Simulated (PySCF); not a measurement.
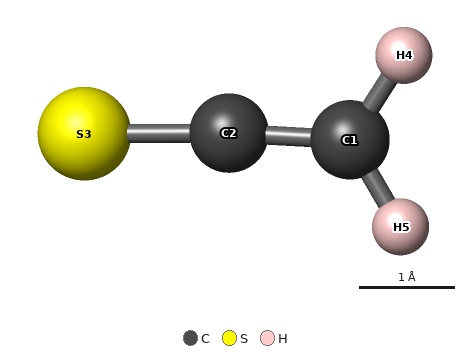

Fig. 1: The structure as given in the input (ball-and-stick view, seen at a tilt; atoms are numbered from 1 in the order of the input). Bond lengths as drawn: C–C 1.29 Å, C–H 1.06 to 1.08 Å and C–S 1.56 Å.

# Run report: C2H2S (charge +1), geometry relaxation (part 1 of 2)

C2H2S, charge +1, multiplicity 2, computed with HF/6-31G*, UHF (PySCF 2.14.0).

The atoms were displaced at random from an optimised geometry. The geometry is that of the parent species in another charge or spin state. Figures and captions count atoms from 1; the log counts them from 0 in places.

Input file (input.py):
```python
import numpy
from pyscf import gto, scf, symm
from pyscf.hessian import thermo
from pyscf.geomopt.geometric_solver import kernel as optimise

mol = gto.Mole()
mol.atom = [
    ('C', (0.540439, -0.258137, 0.093064)),
    ('C', (-0.600349, 0.306656, -0.140575)),
    ('S', (-2.028286, 0.887435, -0.387924)),
    ('H', (1.410863, -0.001666, -0.491673)),
    ('H', (0.696343, -0.937099, 0.892316)),
]
mol.basis = '6-31g*'
mol.charge = 1
mol.max_memory = 1860
mol.spin = 1
mol.verbose = 3
mol.build()

calc0 = scf.UHF(mol)
calc0.conv_tol = 1e-10
calc0 = calc0.newton()
converged, mol_eq = optimise(calc0, maxsteps=80)
print('converged:', converged)
print(mol_eq.tostring())

calc0.reset(mol_eq)
mol = mol_eq
calc0.kernel()
e_tot = calc0.e_tot
print('E(%s) = %.9f' % ('HF', e_tot))
hess = calc0.Hessian().kernel()
modes = thermo.harmonic_analysis(mol, hess)
print('frequencies (1/cm)', numpy.round(modes['freq_wavenumber'], 1))
symm.geom.TOLERANCE = 1e-3  # for the symmetry number
th = thermo.thermo(calc0, modes['freq_au'], 298.15, 101325)
thermo.dump_thermo(mol, th)
```

Machine: 1 thread of Arm Neoverse V1, 24 GiB of memory available, shared host.

Command:
```bash
OMP_NUM_THREADS=1 python input.py
```

The program's output:
```
#|     Arguments passed to driver run_optimizer():      |#
customengine              <pyscf.geomopt.geometric_solver.PySCFEngine object>
maxiter                   80
----------------------------------------------------------
Custom engine selected.
Bonds will be generated from interatomic distances less than 1.20 times sum of covalent radii
15 internal coordinates being used (instead of 15 Cartesians)
Internal coordinate system (atoms numbered from 1):
Distance 1-2
Distance 1-4
Distance 1-5
Distance 2-3
Angle 2-1-5
Angle 4-1-5
LinearAngleX 1-2-3
LinearAngleY 1-2-3
Out-of-Plane 1-2-4-5
Translation-X 1-5
Translation-Y 1-5
Translation-Z 1-5
Rotation-A 1-5
Rotation-B 1-5
Rotation-C 1-5
<class 'geometric.internal.Distance'> : 4
<class 'geometric.internal.Angle'> : 2
<class 'geometric.internal.LinearAngle'> : 2
<class 'geometric.internal.OutOfPlane'> : 1
<class 'geometric.internal.TranslationX'> : 1
<class 'geometric.internal.TranslationY'> : 1
<class 'geometric.internal.TranslationZ'> : 1
<class 'geometric.internal.RotationA'> : 1
<class 'geometric.internal.RotationB'> : 1
<class 'geometric.internal.RotationC'> : 1
> ===== Optimization Info: ====
> Job type: Energy minimization
> Maximum number of optimization cycles: 80
> Initial / maximum trust radius (Angstrom): 0.100 / 0.300
> Convergence Criteria:
> Will converge when all 5 criteria are reached:
>  |Delta-E| < 1.00e-06
>  RMS-Grad  < 3.00e-04
>  Max-Grad  < 4.50e-04
>  RMS-Disp  < 1.20e-03
>  Max-Disp  < 1.80e-03
> === End Optimization Info ===

Geometry optimization cycle 1
Cartesian coordinates (Angstrom)
 Atom        New coordinates             dX        dY        dZ
   C   0.540439  -0.258137   0.093064    0.000000  0.000000 -0.000000
   C  -0.600349   0.306656  -0.140575    0.000000  0.000000  0.000000
   S  -2.028286   0.887435  -0.387924    0.000000  0.000000  0.000000
   H   1.410863  -0.001666  -0.491673    0.000000  0.000000  0.000000
   H   0.696343  -0.937099   0.892316   -0.000000  0.000000 -0.000000

WARN: Mole.unit (angstrom) is changed to Bohr

WARN: HOMO -0.216543695215237 >= LUMO -0.216543695215237

converged SCF energy = -474.072548799023  <S^2> = 1.0118233  2S+1 = 2.2466182
--------------- SecondOrderUHF_Scanner gradients ---------------
         x                y                z
0 C    -0.0530238868     0.0083303713     0.0021756463
1 C     0.0808935045    -0.0287249993     0.0106695577
2 S    -0.0334604869     0.0110970116    -0.0041743255
3 H     0.0017306052    -0.0007473012     0.0028945785
4 H     0.0038602641     0.0100449177    -0.0115654570
----------------------------------------------
cycle 1: E = -474.072548799  dE = -474.073  norm(grad) = 0.109042
Step    0 : Gradient = 4.876e-02/8.650e-02 (rms/max) Energy = -474.0725487990
Hessian Eigenvalues: 4.50000e-02 5.00000e-02 5.00000e-02 ... 3.84920e-01 5.95066e-01 6.88276e-01

Geometry optimization cycle 2
Cartesian coordinates (Angstrom)
 Atom        New coordinates             dX        dY        dZ
   C   0.567555  -0.223307   0.121658    0.027116  0.034830  0.028594
   C  -0.624861   0.318737  -0.126642   -0.024512  0.012081  0.013933
   S  -2.021453   0.878350  -0.403350    0.006833 -0.009085 -0.015426
   H   1.408224  -0.008933  -0.521535   -0.002639 -0.007267 -0.029862
   H   0.689544  -0.967657   0.895077   -0.006799 -0.030558  0.002761
converged SCF energy = -474.076899649577  <S^2> = 1.0213787  2S+1 = 2.2551086
--------------- SecondOrderUHF_Scanner gradients ---------------
         x                y                z
0 C    -0.0167731232     0.0116316604     0.0026820699
1 C     0.0271032045    -0.0086640917     0.0025933871
2 S    -0.0140297414     0.0036964049    -0.0023965809
3 H     0.0013781841    -0.0029855941    -0.0016923386
4 H     0.0023214760    -0.0036783794    -0.0011865375
----------------------------------------------
cycle 2: E = -474.07689965  dE = -0.00435085  norm(grad) = 0.0386063
Step    1 : Displace = 3.468e-02/5.255e-02 (rms/max) Trust = 1.000e-01 (=) Grad = 1.727e-02/2.857e-02 (rms/max) E (change) = -474.0768996496 (-4.351e-03) Quality = 1.144
Hessian Eigenvalues: 4.99991e-02 5.00000e-02 5.00000e-02 ... 4.01234e-01 4.34570e-01 6.53505e-01

Geometry optimization cycle 3
Cartesian coordinates (Angstrom)
 Atom        New coordinates             dX        dY        dZ
   C   0.562224  -0.296355   0.065592   -0.005331 -0.073047 -0.056066
   C  -0.654182   0.282496  -0.144865   -0.029321 -0.036241 -0.018222
   S  -1.996016   0.908438  -0.384944    0.025437  0.030088  0.018406
   H   1.413126   0.039724  -0.503628    0.004903  0.048657  0.017907
   H   0.693857  -0.937114   0.933053    0.004313  0.030543  0.037976
converged SCF energy = -474.076743380175  <S^2> = 1.0053871  2S+1 = 2.2408812
--------------- SecondOrderUHF_Scanner gradients ---------------
         x                y                z
0 C     0.0040294819    -0.0082291709    -0.0117101986
1 C    -0.0169194886     0.0100462007    -0.0009734769
2 S     0.0109991608    -0.0048408778     0.0021018411
3 H     0.0009130639     0.0035821401     0.0024105633
4 H     0.0009777820    -0.0005582921     0.0081712712
----------------------------------------------
cycle 3: E = -474.07674338  dE = 0.000156269  norm(grad) = 0.0290788
Step    2 : Displace = 6.002e-02/9.221e-02 (rms/max) Trust = 1.414e-01 (+) Grad = 1.300e-02/1.970e-02 (rms/max) E (change) = -474.0767433802 (+1.563e-04) Quality = -0.085
Hessian Eigenvalues: 4.99999e-02 5.00000e-02 5.00000e-02 ... 3.96637e-01 4.76243e-01 6.53097e-01

Geometry optimization cycle 4
Cartesian coordinates (Angstrom)
 Atom        New coordinates             dX        dY        dZ
   C   0.568941  -0.256888   0.091189    0.006717  0.039467  0.025598
   C  -0.645780   0.295756  -0.134174    0.008402  0.013260  0.010691
   S  -2.009634   0.893863  -0.391271   -0.013618 -0.014575 -0.006327
   H   1.419988   0.011927  -0.511255    0.006862 -0.027797 -0.007626
   H   0.685495  -0.947469   0.910718   -0.008362 -0.010354 -0.022335
converged SCF energy = -474.077811713151  <S^2> = 1.0128326  2S+1 = 2.2475165
--------------- SecondOrderUHF_Scanner gradients ---------------
         x                y                z
0 C     0.0006596152    -0.0006383531    -0.0035269964
1 C    -0.0031063582     0.0014502667     0.0012542088
2 S     0.0010156481    -0.0006901893     0.0000586303
3 H     0.0012545130    -0.0004582334     0.0013826881
4 H     0.0001765819     0.0003365091     0.0008314692
----------------------------------------------
cycle 4: E = -474.077811713  dE = -0.00106833  norm(grad) = 0.00571409
Step    3 : Displace = 3.037e-02/4.749e-02 (rms/max) Trust = 3.001e-02 (-) Grad = 2.555e-03/3.650e-03 (rms/max) E (change) = -474.0778117132 (-1.068e-03) Quality = 0.974
Hessian Eigenvalues: 4.99999e-02 5.00000e-02 5.00000e-02 ... 3.98321e-01 4.58612e-01 6.56161e-01

Geometry optimization cycle 5
Cartesian coordinates (Angstrom)
 Atom        New coordinates             dX        dY        dZ
   C   0.569541  -0.254849   0.113601    0.000599  0.002039  0.022412
   C  -0.638068   0.295710  -0.130646    0.007712 -0.000046  0.003528
   S  -2.000233   0.896901  -0.405732    0.009401  0.003039 -0.014462
   H   1.390060   0.022689  -0.525749   -0.029928  0.010762 -0.014494
   H   0.697711  -0.963262   0.913734    0.012216 -0.015793  0.003016
converged SCF energy = -474.077781948657  <S^2> = 1.0127196  2S+1 = 2.2474159
--------------- SecondOrderUHF_Scanner gradients ---------------
         x                y                z
0 C    -0.0007212231    -0.0013864406     0.0033802759
1 C     0.0043600188     0.0006747961    -0.0017621390
2 S    -0.0013383116    -0.0000785057    -0.0000041515
3 H    -0.0022987463     0.0010605871    -0.0012037547
4 H    -0.0000017378    -0.0002704369    -0.0004102307
----------------------------------------------
cycle 5: E = -474.077781949  dE = 2.97645e-05  norm(grad) = 0.00680703
Step    4 : Displace = 2.243e-02/3.484e-02 (rms/max) Trust = 4.244e-02 (+) Grad = 3.044e-03/4.751e-03 (rms/max) E (change) = -474.0777819487 (+2.976e-05) Quality = -0.207
Hessian Eigenvalues: 5.00000e-02 5.00000e-02 5.00000e-02 ... 4.04714e-01 4.61170e-01 6.60284e-01

Geometry optimization cycle 6
Cartesian coordinates (Angstrom)
 Atom        New coordinates             dX        dY        dZ
   C   0.569704  -0.253644   0.103631    0.000163  0.001205 -0.009971
   C  -0.643119   0.294025  -0.131907   -0.005051 -0.001685 -0.001260
   S  -2.004879   0.895895  -0.398740   -0.004646 -0.001006  0.006992
   H   1.406021   0.016446  -0.519041    0.015962 -0.006243  0.006707
   H   0.691283  -0.955534   0.911266   -0.006427  0.007728 -0.002468
converged SCF energy = -474.077885987334  <S^2> = 1.0126566  2S+1 = 2.2473599
--------------- SecondOrderUHF_Scanner gradients ---------------
         x                y                z
0 C    -0.0000742728    -0.0004089054     0.0002853447
1 C     0.0001934921     0.0005859630    -0.0000672029
2 S     0.0000213289    -0.0002956554    -0.0000058237
3 H    -0.0001025258     0.0000901839    -0.0001318378
4 H    -0.0000380224     0.0000284139    -0.0000804803
----------------------------------------------
cycle 6: E = -474.077885987  dE = -0.000104039  norm(grad) = 0.000878696
Step    5 : Displace = 1.139e-02/1.835e-02 (rms/max) Trust = 1.121e-02 (-) Grad = 3.930e-04/6.207e-04 (rms/max) E (change) = -474.0778859873 (-1.040e-04) Quality = 0.979
Hessian Eigenvalues: 5.00000e-02 5.00000e-02 5.00000e-02 ... 4.08219e-01 4.67929e-01 6.58769e-01

Geometry optimization cycle 7
Cartesian coordinates (Angstrom)
 Atom        New coordinates             dX        dY        dZ
   C   0.569672  -0.253610   0.103027   -0.000031  0.000034 -0.000604
   C  -0.644037   0.292417  -0.132335   -0.000918 -0.001608 -0.000428
   S  -2.004909   0.896849  -0.398333   -0.000030  0.000953  0.000408
   H   1.406791   0.016478  -0.518447    0.000770  0.000032  0.000594
   H   0.691492  -0.954945   0.911296    0.000209  0.000588  0.000030
converged SCF energy = -474.077888246747  <S^2> = 1.0128489  2S+1 = 2.247531
--------------- SecondOrderUHF_Scanner gradients ---------------
         x                y                z
0 C     0.0000619594    -0.0001595788    -0.0000477579
1 C    -0.0000078500     0.0003184661     0.0000824674
2 S    -0.0000214223    -0.0001489207    -0.0000360271
3 H    -0.0000062497    -0.0000101290     0.0000033892
4 H    -0.0000264373     0.0000001624    -0.0000020717
```

The PySCF run behind this (5 atoms in its input) took 29 s on one thread of Arm Neoverse V1. The machine was shared, so the time is rough.
